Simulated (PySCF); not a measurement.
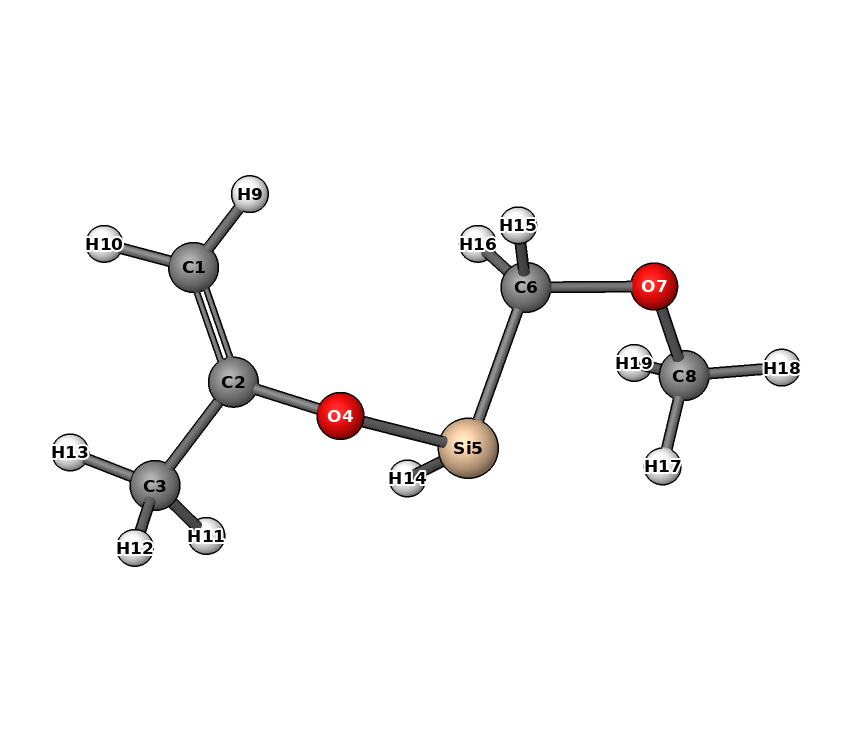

The questions are on IAO charges. State: charge −1, singlet. The geometry was computed by an optimisation with GFN2-xTB. No frequency run is at hand to confirm it as a minimum. Method: PBE0/pcSseg-1, gas phase (PySCF 2.14.0).

Give the IAO charges atom by atom.

| atom | value (e) |
| --- | --- |
| C1 | −0.47 |
| C2 | 0.26 |
| C3 | −0.44 |
| O4 | −0.57 |
| Si5 | 0.16 |
| C6 | −0.33 |
| O7 | −0.41 |
| C8 | −0.19 |
| H9 | 0.13 |
| H10 | 0.12 |
| H11 | 0.16 |
| H12 | 0.14 |
| H13 | 0.12 |
| H14 | −0.22 |
| H15 | 0.13 |
| H16 | 0.08 |
| H17 | 0.13 |
| H18 | 0.12 |
| H19 | 0.09 |

The geometry is semi-empirical. Around Si such bond lengths and angles can be off by a tenth of an ångström or more and by several degrees, and values that hang on the shape move with them.

Timing: the PBE0/pcSseg-1 NMR shielding run behind this (19 atoms in its input) took 36 s of wall time on one thread of AMD EPYC 7R43, with a peak memory of 0.94 GiB. The host was shared with other jobs, which can slow a run.
